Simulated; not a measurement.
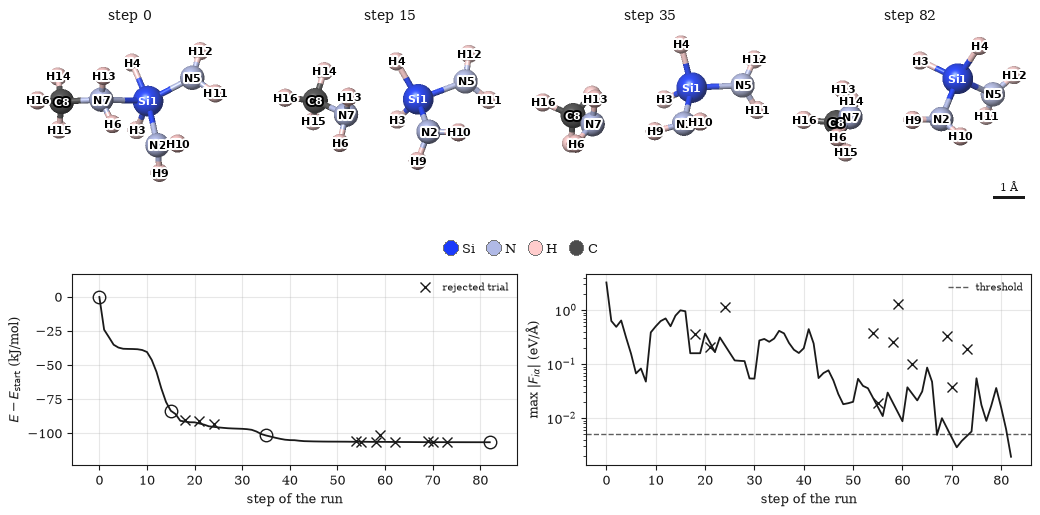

Frames of a relaxation of CH$_{11}$N$_{3}$Si (started from a transition state, displaced along its imaginary mode), marked on the history of the run. The picture is a ball-and-stick view, seen at a tilt.

These are results of an electronic-structure code, RKS PBE0-D4/def2-TZVP, not measurements. Set-up: force threshold 0.005 eV/Å; at most 200 steps.

Question: What happens along the run?

Answer: The atom that moves furthest after the best rigid fit is H4 (2.93 Å). By element the largest moves are H 2.93 Å, N 1.51 Å, Si 1.28 Å, C 0.72 Å. Near-neighbour distances that change, for instance: Si1–H6 2.096 → 4.929 Å, Si1–N7 1.949 → 4.074 Å, Si1–N2 1.922 → 1.701 Å, Si1–H4 1.564 → 1.495 Å. Bonds break, among them: Si1–N7 (1.95 → 4.07 Å). Bond angles that change, for instance: N2–Si1–H4 165.8° → 117.9°, H3–Si1–N5 133.1° → 116.5°, N2–Si1–N5 93.1° → 109.4°. Over 71 accepted moves (82 points after the start) the energy falls by 106.4 kJ/mol. The largest force component goes from 3.3 to 0.0019 eV/Å. The line search rejected the trial steps at points 18, 21, 24, 54, 55, 58, 59, 62 and more of the run, counted from 0. The forces were under the threshold at step 67 (counted from 0), but the run went on from there. From step 0 to 15: H atoms move most (1.30 Å), energy −83.4 kJ/mol. From step 15 to 35: H9 moves most (1.21 Å), energy −18.1 kJ/mol. From step 35 to 82: H3 moves most (1.51 Å), energy −4.95 kJ/mol.

The PBE0-D4/def2-TZVP run behind this (16 atoms in its input) needed 2.7 min (wall time) on 8 threads of Arm Neoverse V2. Command: `dft run in.yaml --threads 8 --pin off --events-out ev --progress --plain --max-ram 19148MiB`. The host was shared, and the program was a development build.
